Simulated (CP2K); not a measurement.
# Core excitations of 2-cyanopyridine, part 2 of 2

Where do the core excitations of 2-cyanopyridine lie (C K edge), and which settings decide that?

CP2K 2026.2; core excitations of 2-cyanopyridine by linear-response TDDFT with core-valence separation.

So far. Step 2 (Relaxing the start structure): The optimisation converged. Bond lengths (Å): N1–C2 1.166, C2–C3 1.443, C3–C4 1.405, C3–N8 1.352, C4–C5 1.394, C5–C6 1.395, C6–C7 1.400, C7–N8 1.340, C–H 1.089 to 1.093.

**4. GW2X correction, C K edge**

Level of this step: core excitations by linear-response TDDFT with core-valence separation, all-electron GAPW, PBEh(45%), GW2X correction of the core level (CP2K).

Changed: GW2X switched on. The orbitals of the earlier run with this functional and basis are copied in, so most of the SCF is skipped.

run.inp reads:

```
&GLOBAL
  PROJECT mol
  RUN_TYPE ENERGY
  PRINT_LEVEL LOW
  PREFERRED_DIAG_LIBRARY SCALAPACK
&END GLOBAL
&FORCE_EVAL
  &DFT
    BASIS_SET_FILE_NAME EMSL_BASIS_SETS
    POTENTIAL_FILE_NAME POTENTIAL
    AUTO_BASIS RI_XAS MEDIUM
    CHARGE 0
    &MGRID
      CUTOFF 300
      REL_CUTOFF 50
      NGRIDS 5
    &END MGRID
    &QS
      METHOD GAPW
    &END QS
    &POISSON
      PERIODIC NONE
      PSOLVER WAVELET
    &END POISSON
    &SCF
      SCF_GUESS RESTART
      EPS_SCF 1.0E-07
      MAX_SCF 60
    &END SCF
    &XC
      &XC_FUNCTIONAL
        &HYB_GGA_XC_PBEH
          _BETA 0.45
        &END HYB_GGA_XC_PBEH
      &END XC_FUNCTIONAL
      &HF
        FRACTION 0.45
        &MEMORY
          MAX_MEMORY 4800
        &END MEMORY
      &END HF
    &END XC
    &XAS_TDP
      &DONOR_STATES
        DEFINE_EXCITED BY_INDEX
        ATOM_LIST 2 3 4 5 6 7
        STATE_TYPES 1s 1s 1s 1s 1s 1s
        N_SEARCH 8
        LOCALIZE
      &END DONOR_STATES
      TAMM_DANCOFF T
      N_EXCITED 30
      GRID C 150 200
      &KERNEL
        RI_REGION 3
        &XC_FUNCTIONAL
          &HYB_GGA_XC_PBEH
            _BETA 0.45
          &END HYB_GGA_XC_PBEH
        &END XC_FUNCTIONAL
        &EXACT_EXCHANGE
          FRACTION 0.45
        &END EXACT_EXCHANGE
      &END KERNEL
      &GW2X
      &END GW2X
    &END XAS_TDP
    &LOCALIZE
    &END LOCALIZE
  &END DFT
  &SUBSYS
    &CELL
      ABC 15 15 15
      PERIODIC NONE
    &END CELL
    &TOPOLOGY
      &CENTER_COORDINATES
      &END CENTER_COORDINATES
    &END TOPOLOGY
    &COORD
      N     3.697064   -0.079809   -0.095811
      C     2.534612    0.011070   -0.066314
      C     1.093995    0.092114   -0.033547
      C     0.333042   -1.074892    0.148176
      C    -1.056424   -0.957174    0.160190
      C    -1.627169    0.304885   -0.006677
      C    -0.778143    1.405695   -0.174555
      N     0.559283    1.323411   -0.191012
      H     0.824555   -2.038559    0.273345
      H    -1.683218   -1.837948    0.296566
      H    -2.707962    0.441567   -0.007944
      H    -1.189635    2.409640   -0.302418
    &END COORD
    &KIND N
      BASIS_SET aug-cc-pVDZ
      POTENTIAL ALL
    &END KIND
    &KIND C
      BASIS_SET aug-cc-pVDZ
      POTENTIAL ALL
    &END KIND
    &KIND H
      BASIS_SET aug-cc-pVDZ
      POTENTIAL ALL
    &END KIND
  &END SUBSYS
&END FORCE_EVAL
```

Launch:

```bash
> OMP_NUM_THREADS=2 cp2k.psmp -i run.inp -o run.out
```

Numbers of over 12 decimals in the logs are rounded to 6 here.

What it wrote:

```text
 [... SCF ...]
 Total energy:                                              -340.181472
 [...]
  # Start of calculations for donor state of type 1s for atom   5 of kind C
    The following localized MO(s) have been associated with the donor state(s)
    based on the overlap with the components of a minimal STO basis:
                                             Spin   MO index     overlap(sum)
                                                1          5          0.97849
    The next best overlap for spin 1 is 0.00000 for MO with index    1
    Mulliken population analysis retricted to the associated MO(s) yields:
                                                  Spin  MO index     charge
                                                     1         5      0.977
    - GW2X correction for donor MO with spin  1 and MO index    5:
                             iteration                convergence (eV)
                                     1                       11.097976
                                     2                        2.118154
                                     3                        0.029703
                                     4                        0.000005
      Final GW2X shift for this donor MO (eV):   5.859992
    Calculations done:
    First singlet XAS excitation energy (eV):                287.025456
    Ionization potentials for XPS (GW2X):                    293.286181
  # Start of calculations for donor state of type 1s for atom   7 of kind C
    The following localized MO(s) have been associated with the donor state(s)
    based on the overlap with the components of a minimal STO basis:
                                             Spin   MO index     overlap(sum)
                                                1          4          0.98601
    The next best overlap for spin 1 is 0.00000 for MO with index    1
    Mulliken population analysis retricted to the associated MO(s) yields:
                                                  Spin  MO index     charge
                                                     1         4      0.985
    - GW2X correction for donor MO with spin  1 and MO index    4:
                             iteration                convergence (eV)
[...]
Final GW2X shift for this donor MO (eV):   5.772098
    Calculations done:
    First singlet XAS excitation energy (eV):                287.474928
    Ionization potentials for XPS (GW2X):                    293.577613
  # Computing the RI 3-center Exchange integrals for batch    2(/   3) of 2 atoms of kind: C
  # Start of calculations for donor state of type 1s for atom   4 of kind C
    The following localized MO(s) have been associated with the donor state(s)
    based on the overlap with the components of a minimal STO basis:
                                             Spin   MO index     overlap(sum)
[...]
The following localized MO(s) have been associated with the donor state(s)
    based on the overlap with the components of a minimal STO basis:
                                             Spin   MO index     overlap(sum)
[...]
The next best overlap for spin 1 is 0.00000 for MO with index    1
    Mulliken population analysis retricted to the associated MO(s) yields:
                                                  Spin  MO index     charge
[...]
- GW2X correction for donor MO with spin  1 and MO index    8:
                             iteration                convergence (eV)
[...]
Final GW2X shift for this donor MO (eV):   5.736524
    Calculations done:
    First singlet XAS excitation energy (eV):                286.847467
    Ionization potentials for XPS (GW2X):                    292.906132
  # Computing the RI 3-center Exchange integrals for batch    3(/   3) of 2 atoms of kind: C
  # Start of calculations for donor state of type 1s for atom   2 of kind C
    The following localized MO(s) have been associated with the donor state(s)
    based on the overlap with the components of a minimal STO basis:
                                             Spin   MO index     overlap(sum)
[...]
The next best overlap for spin 1 is 0.00000 for MO with index    1
    Mulliken population analysis retricted to the associated MO(s) yields:
                                                  Spin  MO index     charge
[...]
- GW2X correction for donor MO with spin  1 and MO index    6:
                             iteration                convergence (eV)
[...]
Final GW2X shift for this donor MO (eV):   6.467039
    Calculations done:
    First singlet XAS excitation energy (eV):                288.269766
    Ionization potentials for XPS (GW2X):                    293.830566
  # Start of calculations for donor state of type 1s for atom   3 of kind C
    The following localized MO(s) have been associated with the donor state(s)
    based on the overlap with the components of a minimal STO basis:
                                             Spin   MO index     overlap(sum)
                                                1          3          0.98339
    The next best overlap for spin 1 is 0.00000 for MO with index    1
    Mulliken population analysis retricted to the associated MO(s) yields:
                                                  Spin  MO index     charge
                                                     1         3      0.982
    - GW2X correction for donor MO with spin  1 and MO index    3:
                             iteration                convergence (eV)
[...]
3                        0.031977
                                     4                        0.000006
      Final GW2X shift for this donor MO (eV):   5.459137
    Calculations done:
    First singlet XAS excitation energy (eV):                287.703751
    Ionization potentials for XPS (GW2X):                    294.067737
  !===========================================================================!
  !     End of TDDFPT driven X-rays absorption spectroscopy calculations      !
  !===========================================================================!
 ENERGY| Total FORCE_EVAL ( QS ) energy [hartree]           -338.443030
```

The job ended after 65 s (2 threads of Arm Neoverse V1, shared host; peak memory 3.2 GiB).

The closing ENERGY line (-338.443 Ha) differs from the SCF total energy (-340.181 Ha); it is printed after the GW2X step and isn't used here.

Against PBEh(45%) in aug-cc-pVDZ, the leading lines move by +6.47 eV (C2, to 288.27), +5.45 eV (C3, to 287.70), +5.71 eV (C4, to 286.98), +5.85 eV (C5, to 287.02), +5.74 eV (C6, to 286.85) and +5.78 eV (C7, to 287.48).

```
atom  GW2X shift (eV)  core ionisation energy (eV)  leading line (eV)  term value (eV)
  C2             6.47                       293.83             288.27             5.56
  C3             5.46                       294.07             287.70             6.37
  C4             5.71                       293.03             286.98             6.05
  C5             5.86                       293.29             287.02             6.27
  C6             5.74                       292.91             286.85             6.06
  C7             5.77                       293.58             287.48             6.10
```

**5. Another basis, C K edge**

Changed: basis from aug-cc-pVDZ to pc-1.

run.inp reads:

```
&GLOBAL
  PROJECT mol
  RUN_TYPE ENERGY
  PRINT_LEVEL LOW
  PREFERRED_DIAG_LIBRARY SCALAPACK
&END GLOBAL
&FORCE_EVAL
  &DFT
    BASIS_SET_FILE_NAME EMSL_BASIS_SETS
    POTENTIAL_FILE_NAME POTENTIAL
    AUTO_BASIS RI_XAS MEDIUM
    CHARGE 0
    &MGRID
      CUTOFF 300
      REL_CUTOFF 50
      NGRIDS 5
    &END MGRID
    &QS
      METHOD GAPW
    &END QS
    &POISSON
      PERIODIC NONE
      PSOLVER WAVELET
    &END POISSON
    &SCF
      SCF_GUESS ATOMIC
      EPS_SCF 1.0E-07
      MAX_SCF 60
    &END SCF
    &XC
      &XC_FUNCTIONAL
        &HYB_GGA_XC_PBEH
          _BETA 0.45
        &END HYB_GGA_XC_PBEH
      &END XC_FUNCTIONAL
      &HF
        FRACTION 0.45
        &MEMORY
          MAX_MEMORY 4800
        &END MEMORY
      &END HF
    &END XC
    &XAS_TDP
      &DONOR_STATES
        DEFINE_EXCITED BY_INDEX
        ATOM_LIST 2 3 4 5 6 7
        STATE_TYPES 1s 1s 1s 1s 1s 1s
        N_SEARCH 8
        LOCALIZE
      &END DONOR_STATES
      TAMM_DANCOFF T
      N_EXCITED 30
      GRID C 150 200
      &KERNEL
        RI_REGION 3
        &XC_FUNCTIONAL
          &HYB_GGA_XC_PBEH
            _BETA 0.45
          &END HYB_GGA_XC_PBEH
        &END XC_FUNCTIONAL
        &EXACT_EXCHANGE
          FRACTION 0.45
        &END EXACT_EXCHANGE
      &END KERNEL
    &END XAS_TDP
    &LOCALIZE
    &END LOCALIZE
  &END DFT
  &SUBSYS
    &CELL
      ABC 15 15 15
      PERIODIC NONE
    &END CELL
    &TOPOLOGY
      &CENTER_COORDINATES
      &END CENTER_COORDINATES
    &END TOPOLOGY
    &COORD
      N     3.697064   -0.079809   -0.095811
      C     2.534612    0.011070   -0.066314
      C     1.093995    0.092114   -0.033547
      C     0.333042   -1.074892    0.148176
      C    -1.056424   -0.957174    0.160190
      C    -1.627169    0.304885   -0.006677
      C    -0.778143    1.405695   -0.174555
      N     0.559283    1.323411   -0.191012
      H     0.824555   -2.038559    0.273345
      H    -1.683218   -1.837948    0.296566
      H    -2.707962    0.441567   -0.007944
      H    -1.189635    2.409640   -0.302418
    &END COORD
    &KIND N
      BASIS_SET pc-1
      POTENTIAL ALL
    &END KIND
    &KIND C
      BASIS_SET pc-1
      POTENTIAL ALL
    &END KIND
    &KIND H
      BASIS_SET pc-1
      POTENTIAL ALL
    &END KIND
  &END SUBSYS
&END FORCE_EVAL
```

What it wrote:

```text
 [... SCF ...]
 Total energy:                                              -340.062562
 [...]
  # Start of calculations for donor state of type 1s for atom   5 of kind C
    The following localized MO(s) have been associated with the donor state(s)
    based on the overlap with the components of a minimal STO basis:
                                             Spin   MO index     overlap(sum)
                                                1          5          0.99724
[...]
Mulliken population analysis retricted to the associated MO(s) yields:
                                                  Spin  MO index     charge
                                                     1         3      0.998
    Calculations done:
    First singlet XAS excitation energy (eV):                281.895119
  !===========================================================================!
  !     End of TDDFPT driven X-rays absorption spectroscopy calculations      !
  !===========================================================================!
 ENERGY| Total FORCE_EVAL ( QS ) energy [hartree]           -340.062562
```

Wall time 84 s (2 threads); peak memory 1.8 GiB.

Against PBEh(45%) in aug-cc-pVDZ, the leading lines move by -0.31 eV (C2, to 281.49), -0.36 eV (C3, to 281.89), -0.33 eV (C4, to 280.94), -0.34 eV (C5, to 280.83), -0.35 eV (C6, to 280.76) and -0.34 eV (C7, to 281.36); the strength of C2's goes from 0.0310 to 0.0328.

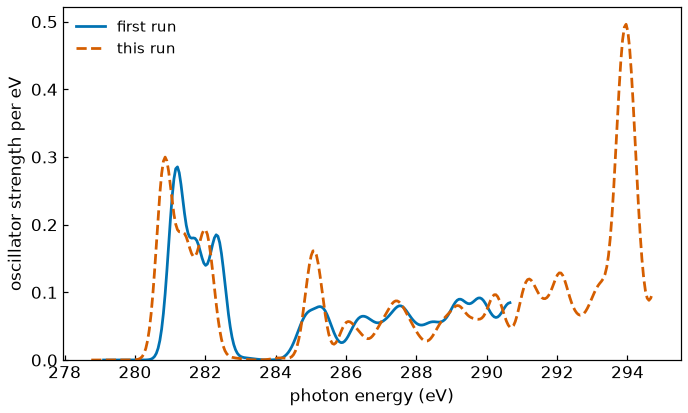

This run beside the first.

**6. Full TDDFT, C K edge**

Changed: the Tamm–Dancoff approximation dropped. The orbitals of the earlier run with this functional and basis are copied in, so most of the SCF is skipped.

run.inp reads:

```
&GLOBAL
  PROJECT mol
  RUN_TYPE ENERGY
  PRINT_LEVEL LOW
  PREFERRED_DIAG_LIBRARY SCALAPACK
&END GLOBAL
&FORCE_EVAL
  &DFT
    BASIS_SET_FILE_NAME EMSL_BASIS_SETS
    POTENTIAL_FILE_NAME POTENTIAL
    AUTO_BASIS RI_XAS MEDIUM
    CHARGE 0
    &MGRID
      CUTOFF 300
      REL_CUTOFF 50
      NGRIDS 5
    &END MGRID
    &QS
      METHOD GAPW
    &END QS
    &POISSON
      PERIODIC NONE
      PSOLVER WAVELET
    &END POISSON
    &SCF
      SCF_GUESS RESTART
      EPS_SCF 1.0E-07
      MAX_SCF 60
    &END SCF
    &XC
      &XC_FUNCTIONAL
        &HYB_GGA_XC_PBEH
          _BETA 0.45
        &END HYB_GGA_XC_PBEH
      &END XC_FUNCTIONAL
      &HF
        FRACTION 0.45
        &MEMORY
          MAX_MEMORY 4800
        &END MEMORY
      &END HF
    &END XC
    &XAS_TDP
      &DONOR_STATES
        DEFINE_EXCITED BY_INDEX
        ATOM_LIST 2 3 4 5 6 7
        STATE_TYPES 1s 1s 1s 1s 1s 1s
        N_SEARCH 8
        LOCALIZE
      &END DONOR_STATES
      TAMM_DANCOFF F
      N_EXCITED 30
      GRID C 150 200
      &KERNEL
        RI_REGION 3
        &XC_FUNCTIONAL
          &HYB_GGA_XC_PBEH
            _BETA 0.45
          &END HYB_GGA_XC_PBEH
        &END XC_FUNCTIONAL
        &EXACT_EXCHANGE
          FRACTION 0.45
        &END EXACT_EXCHANGE
      &END KERNEL
    &END XAS_TDP
    &LOCALIZE
    &END LOCALIZE
  &END DFT
  &SUBSYS
    &CELL
      ABC 15 15 15
      PERIODIC NONE
    &END CELL
    &TOPOLOGY
      &CENTER_COORDINATES
      &END CENTER_COORDINATES
    &END TOPOLOGY
    &COORD
      N     3.697064   -0.079809   -0.095811
      C     2.534612    0.011070   -0.066314
      C     1.093995    0.092114   -0.033547
      C     0.333042   -1.074892    0.148176
      C    -1.056424   -0.957174    0.160190
      C    -1.627169    0.304885   -0.006677
      C    -0.778143    1.405695   -0.174555
      N     0.559283    1.323411   -0.191012
      H     0.824555   -2.038559    0.273345
      H    -1.683218   -1.837948    0.296566
      H    -2.707962    0.441567   -0.007944
      H    -1.189635    2.409640   -0.302418
    &END COORD
    &KIND N
      BASIS_SET aug-cc-pVDZ
      POTENTIAL ALL
    &END KIND
    &KIND C
      BASIS_SET aug-cc-pVDZ
      POTENTIAL ALL
    &END KIND
    &KIND H
      BASIS_SET aug-cc-pVDZ
      POTENTIAL ALL
    &END KIND
  &END SUBSYS
&END FORCE_EVAL
```

What it wrote:

```text
 [... SCF ...]
 Total energy:                                              -340.181472
 [...]
  # Start of calculations for donor state of type 1s for atom   5 of kind C
    The following localized MO(s) have been associated with the donor state(s)
    based on the overlap with the components of a minimal STO basis:
                                             Spin   MO index     overlap(sum)
                                                1          5          0.97849
[...]
Mulliken population analysis retricted to the associated MO(s) yields:
                                                  Spin  MO index     charge
                                                     1         3      0.982
    Calculations done:
    First singlet XAS excitation energy (eV):                282.243882
  !===========================================================================!
  !     End of TDDFPT driven X-rays absorption spectroscopy calculations      !
  !===========================================================================!
 ENERGY| Total FORCE_EVAL ( QS ) energy [hartree]           -340.181472
```

Wall time 60 s (2 threads); peak memory 2.9 GiB.

Against PBEh(45%) in aug-cc-pVDZ, the leading lines move by 0.00 eV (C2, to 281.80), -0.01 eV (C3, to 282.24), 0.00 eV (C4, to 281.27), 0.00 eV (C5, to 281.17), 0.00 eV (C6, to 281.11) and 0.00 eV (C7, to 281.70).

**7. The C K edge level by level**

```
           level  exact exchange (%)  C2 (eV)  C3 (eV)  C4 (eV)  C5 (eV)  C6 (eV)  C7 (eV)
       PBEh(45%)                  45   281.80   282.25   281.27   281.17   281.11   281.70
PBEh(45%) + GW2X                  45   288.27   287.70   286.98   287.02   286.85   287.48
```

Leading lines.

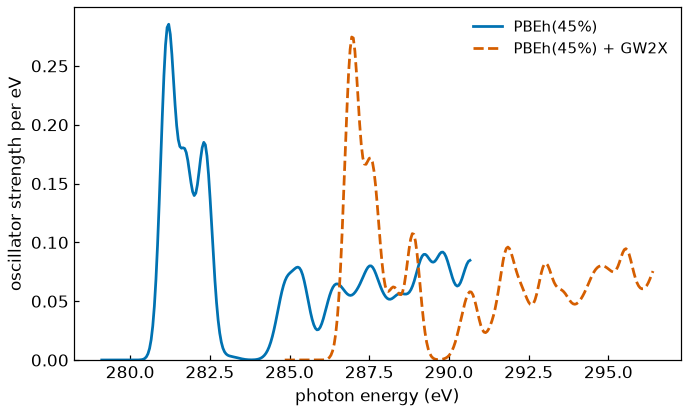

The spectrum at each level.

**8. Outcome**

| Item | Value |
| --- | --- |
| C 1s ionisation energy, PBEh(45%) + GW2X | C2 293.83, C3 294.07, C4 293.03, C5 293.29, C6 292.91 and C7 293.58 eV |
| C K edge, leading lines, PBEh(45%) + GW2X | C2 288.27 eV, C3 287.70 eV, C4 286.98 eV, C5 287.02 eV, C6 286.85 eV and C7 287.48 eV |

At PBEh(45%) + GW2X the leading lines run from C6 (bonded to 2 C and H) to C2 (bonded to C and N) over 1.42 eV. Not shown: PBE at the C K edge, which gave a spurious low root or one that runs against the share of exact exchange. Lines are vertical, at one geometry, with no vibrational structure. GW2X ionisation energies and lines can be off by 1 to 2 eV either way, and a good line position may hide errors that cancel. These values hold no scalar relativity, about 0.1 eV for C 1s. Rydberg lines, and the discretised continuum above threshold, depend on the basis and the box.

[Banner, clock and machine lines of the logs are left out without a mark of their own.]

[Logs are printed without paths, hosts, clocks, repeated set-up lines and the standing remarks that a program may print on its own settings, such as how far it seeks lower states.]

[Hosts, paths, dates, database ids (printed as entryN), source tags and the programs' standing remarks are cut or masked in the printed files.]
